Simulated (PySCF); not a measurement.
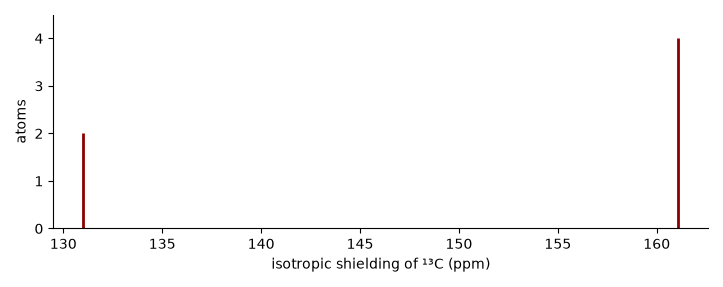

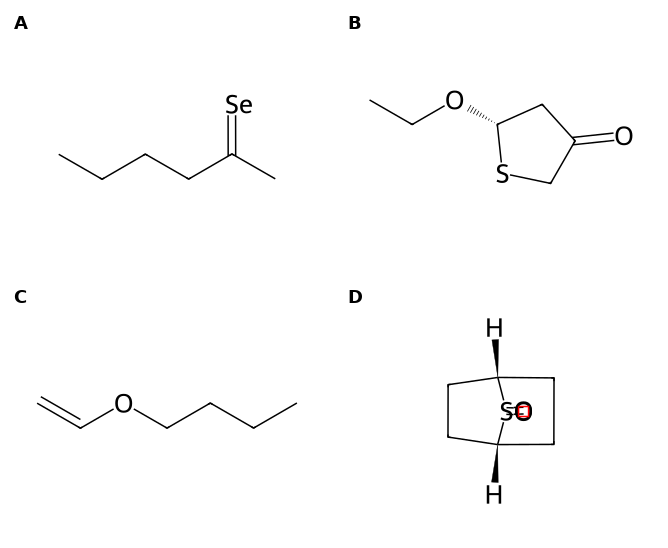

The sticks are computed shieldings of one of the molecules, for one fixed geometry (GFN2-xTB) with near-equal lines merged to their mean. Low shielding means a high chemical shift. Method: GIAO PBE0/pcSseg-1 NMR shielding, non-relativistic, gas phase (PySCF 2.14.0).

Which molecule gives this pattern?

D, `O=S1(=O)[C@H]2CC[C@@H]1CC2`. Its 6 C atoms give lines at 131.0 (2 atoms), 161.1 (4 atoms) ppm.

The geometry is semi-empirical. Around Se such bond lengths and angles can be off by a tenth of an ångström or more and by several degrees, and values that hang on the shape move with them.

Timing: 4 timed runs behind this (PBE0/pcSseg-1 NMR shielding; inputs of 19 atoms) took 33 to 40 s of wall time each, on one thread (processor not recorded).
